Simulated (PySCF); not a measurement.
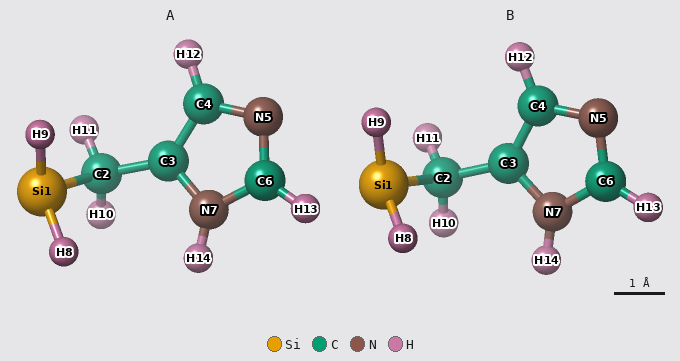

Two geometries of C$_{4}$H$_{7}$N$_{2}$Si (multiplicity 2), drawn at one scale. One is the start of a relaxation, the other its converged end. The picture is a ball-and-stick view, seen face on.

Level of theory: PySCF, PBE0-D3(BJ)/def2-SVP geometry optimisation, gas phase. 

Q: Which geometry has the lower energy?

A: Structure A is the relaxed one. The start comes from GFN2-xTB. The atom that moves furthest after the best rigid fit is H12 (0.40 Å). By element the largest moves are H 0.40 Å, C 0.22 Å, N 0.18 Å, Si 0.15 Å. Some distances before and after: Si1–H9 1.455 → 1.497 Å, Si1–H8 1.461 → 1.502 Å, C4–H12 1.072 → 1.090 Å, C2–H10 1.091 → 1.103 Å. Bond angles that change, for instance: H8–Si1–H9 113.0° → 109.2°, Si1–C2–C3 107.1° → 110.3°, Si1–C2–H11 110.4° → 108.3°. The energy falls by 0.091 eV in 11 geometry steps. The largest force component goes from 0.98 to 0.0096 eV/Å. The forces were under the threshold at step 7 (counted from 0), but the run went on from there.

The PBE0-D3(BJ)/def2-SVP geometry optimisation behind this (14 atoms in its input) took 3.9 min of wall time on one thread (processor not recorded).
